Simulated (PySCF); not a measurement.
**NMR shielding calculation of C4H3NOS**

The run: NMR shielding calculation of C4H3NOS, SMILES O=Cc1nccs1. Method and program: GIAO WP04/pcSseg-1 NMR shielding, non-relativistic, gas phase (PySCF 2.14.0).

The geometry comes from this level: GFN2-xTB, MD frame at 1900 fs, 350 K. Figures and captions count atoms from 1; the log counts them from 0 in places.

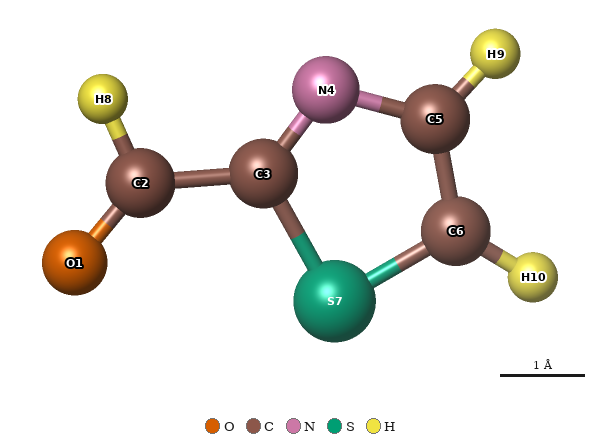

Figure 1. The structure (ball-and-stick view, seen at a tilt; atoms are numbered from 1 in the order of the input).

### Input
```
{"job": {"kind": "nmr", "xc": "WP04", "basis": "pcSseg-1", "pop": false}, "charge": 0, "multiplicity": 1}
O     -2.245541    -2.569552    -0.999612
C     -2.129879    -1.435725    -0.521673
C     -0.987928    -0.516801    -0.343540
N     -0.924377     0.598087     0.227670
C      0.341361     1.098530     0.181676
C      1.282219     0.310234    -0.455021
S      0.552484    -1.078089    -1.043219
H     -3.060190    -0.957058    -0.165385
H      0.487773     2.132701     0.422826
H      2.337455     0.489331    -0.734637
```

The first line tells a small driver script what to run in PySCF; the rest is the geometry in Å.

Command:
```bash
OMP_NUM_THREADS=1 python <driver script> task.json out
```

### Output
```
coarse grid: 9976 points
cycle   1  E = -692.1180689136  dE =  1.373e+00  |g| = 1.105e+00  |ddm| = 3.320e+00
cycle   2  E = -689.3128237672  dE =  2.805e+00  |g| = 3.000e+00  |ddm| = 3.691e+00
cycle   3  E = -692.1007879215  dE = -2.788e+00  |g| = 8.951e-01  |ddm| = 3.507e+00
cycle   4  E = -692.3253789855  dE = -2.246e-01  |g| = 3.191e-01  |ddm| = 1.087e+00
cycle   5  E = -692.3421503367  dE = -1.677e-02  |g| = 1.919e-01  |ddm| = 4.636e-01
cycle   6  E = -692.3511828366  dE = -9.032e-03  |g| = 5.965e-02  |ddm| = 2.282e-01
cycle   7  E = -692.3520056458  dE = -8.228e-04  |g| = 1.637e-02  |ddm| = 5.468e-02
cycle   8  E = -692.3520483541  dE = -4.271e-05  |g| = 9.327e-03  |ddm| = 2.485e-02
cycle   9  E = -692.3520732006  dE = -2.485e-05  |g| = 2.552e-03  |ddm| = 1.133e-02
cycle  10  E = -692.3520743931  dE = -1.193e-06  |g| = 1.131e-03  |ddm| = 2.670e-03
final grid: 94896 points
cycle  11  E = -692.4277139837  dE = -1.946e-05  |g| = 9.776e-03  |ddm| = 2.639e-02
cycle  12  E = -692.4276143165  dE =  9.967e-05  |g| = 2.322e-02  |ddm| = 2.629e-02
cycle  13  E = -692.4277338057  dE = -1.195e-04  |g| = 2.872e-03  |ddm| = 2.147e-02
cycle  14  E = -692.4277354365  dE = -1.631e-06  |g| = 6.881e-04  |ddm| = 2.708e-03
cycle  15  E = -692.4277355568  dE = -1.203e-07  |g| = 2.727e-04  |ddm| = 9.400e-04
cycle  16  E = -692.4277355740  dE = -1.721e-08  |g| = 1.064e-04  |ddm| = 3.229e-04
cycle  17  E = -692.4277355769  dE = -2.903e-09  |g| = 2.285e-05  |ddm| = 1.130e-04
cycle  18  E = -692.4277355770  dE = -9.800e-11  |g| = 9.083e-06  |ddm| = 2.003e-05
```

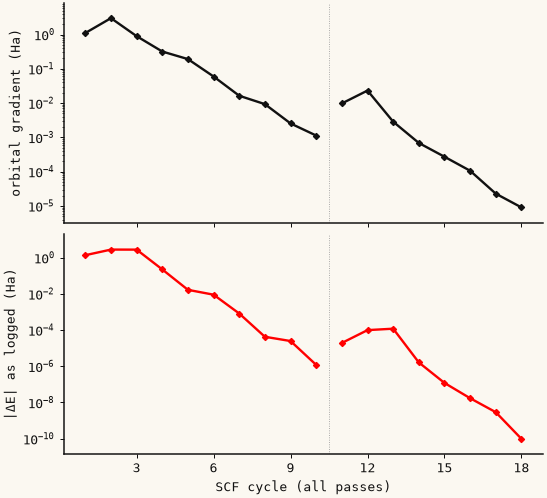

Figure 2. Convergence of the self-consistent field: orbital gradient and size of the energy change against the SCF cycle. The dotted line marks the change from a coarse to the final integration grid. The first 10 cycles use a coarse grid, the final grid takes over at cycle 11, and the field converges after 18 cycles in all.

```
converged SCF energy = -692.4277355770

GIAO shielding tensors (ppm)
atom      isotropic    diamagn.    paramagn.     s11        s22        s33       span
  0 O     -338.717     398.891    -737.608   -930.429   -437.675    351.954   1282.382
  1 C      -20.316     241.358    -261.674   -121.327    -20.488     80.866    202.193
  2 C        3.224     264.707    -261.483    -42.799     -7.093     59.563    102.363
  3 N     -105.490     329.999    -435.489   -435.706   -109.814    229.050    664.757
  4 C       24.780     251.647    -226.867    -44.190     29.429     89.100    133.290
  5 C       30.913     262.672    -231.759    -74.158     25.936    140.961    215.119
  6 S      129.638    1061.294    -931.655    -95.190    122.314    361.792    456.982
  7 H       22.248      25.799      -3.552     19.340     22.967     24.436      5.096
  8 H       24.308      30.832      -6.524     20.681     23.977     28.268      7.587
  9 H       23.670      30.174      -6.504     21.462     22.545     27.003      5.541
```

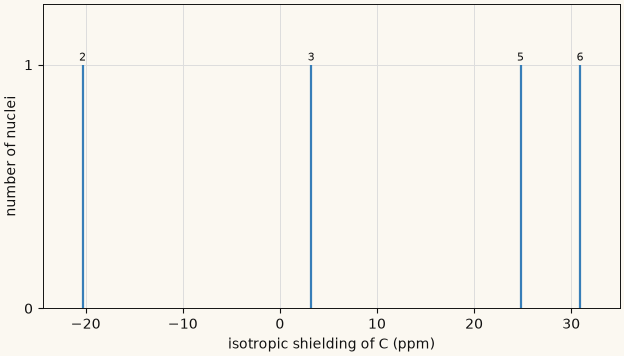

Figure 3. Isotropic shieldings of the carbon nuclei in this fixed geometry, labelled by atom number; shielding grows to the right, so chemical shift grows to the left. The least shielded is C2 (−20.3 ppm), the most shielded C6 (30.9 ppm).

### Key numbers

| quantity | value |
| --- | --- |
| outcome | converged |
| total energy | −692.427736 hartree |
| HOMO | −8.92 eV |
| LUMO | −4.78 eV |
| dipole moment | 3.74 D |
| isotropic shielding, O | −338.7 ppm |
| isotropic shielding, C | −20.3 to 30.9 ppm |
| isotropic shielding, N | −105.5 ppm |
| isotropic shielding, S | 129.6 ppm |
| isotropic shielding, H | 22.2 to 24.3 ppm |
| hardware | 1 CPU thread, shared host |
| wall time | 10 s |
| peak memory | 0.71 GiB |

Hardware used: one thread of AMD EPYC 7B13. The machine was shared with other jobs.
